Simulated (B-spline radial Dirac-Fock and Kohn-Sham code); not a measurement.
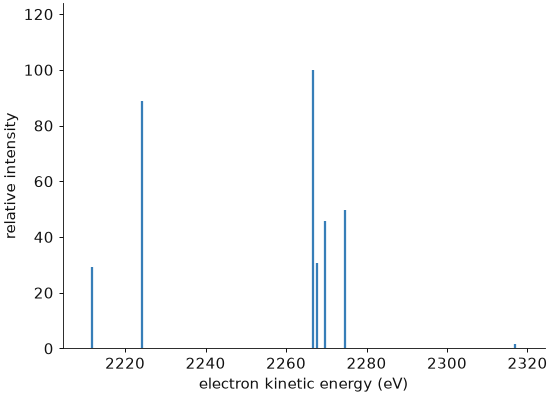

Figure. The Auger multiplet of an M4 hole with both final holes in N45, as sticks. Kinetic energies count from the vacuum level; very weak lines are left out. Lines are named by their largest jj component, which in light atoms can differ from the customary names. System: Pu⁺ ([Rn] 5f6 7s1). Level of theory: Dirac–Fock ΔSCF energies in intermediate coupling of the two holes, Coulomb rates, valence shells as spectators; calculated with a B-spline radial code.

Describe what the figure shows.

The strongest line is M4-N4N5 J=4 at 2.2668 keV (29 % of the multiplet), followed by M4-N4N4 J=2 at 2.2241 keV (26 %), M4-N4N5 J=3 at 2.2746 keV (14 %), M4-N4N5 J=2 at 2.2698 keV (13 %). The lines shown span 2.212 keV to 2.317 keV.
